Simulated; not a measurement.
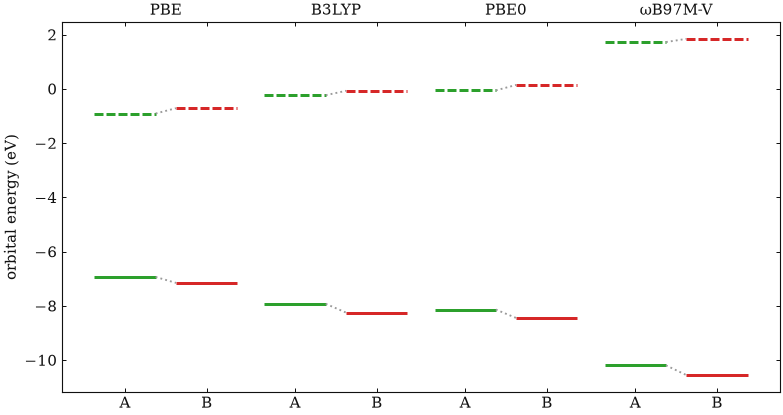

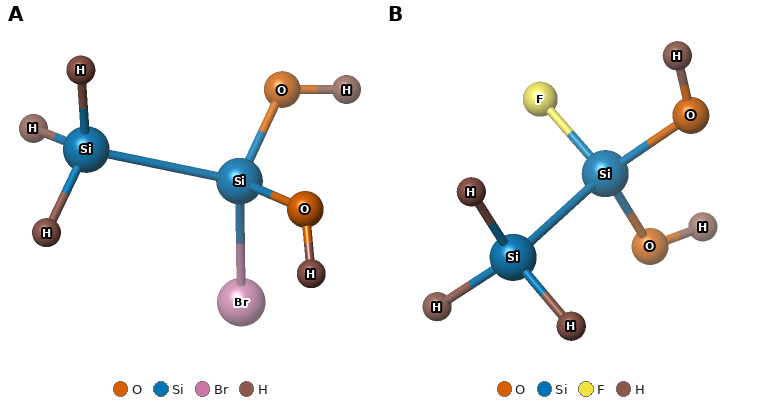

One change: A, Si₂H₅O₂Br (SMILES O[Si](O)([SiH3])Br), becomes B, Si₂H₅O₂F (SMILES O[Si](O)(F)[SiH3]). Br on Si is replaced by F. HOMO (solid) and LUMO (dashed) computed in def2-TZVPP at PBE0-D4/def2-TZVP geometries, both minima by their frequencies, gas phase. Empty levels above zero depend strongly on the basis.

Question: What does the change do to HOMO and LUMO?

Answer: PBE: the HOMO falls by 0.22 eV, the LUMO rises by 0.20 eV, and the separation goes from 6.02 to 6.44 eV. B3LYP: the HOMO falls by 0.33 eV, the LUMO rises by 0.16 eV, and the separation goes from 7.69 to 8.18 eV. PBE0: the HOMO falls by 0.31 eV, the LUMO rises by 0.20 eV, and the separation goes from 8.08 to 8.59 eV. ωB97M-V: the HOMO falls by 0.36 eV, the LUMO rises by 0.12 eV, and the separation goes from 11.92 to 12.39 eV.

Question: Do the functionals agree on the effect?

Answer: They agree on the direction for both levels; the HOMO shift lies between −0.36 and −0.22 eV and the LUMO shift between 0.12 and 0.20 eV, while the separations themselves differ by up to 6.0 eV between functionals.
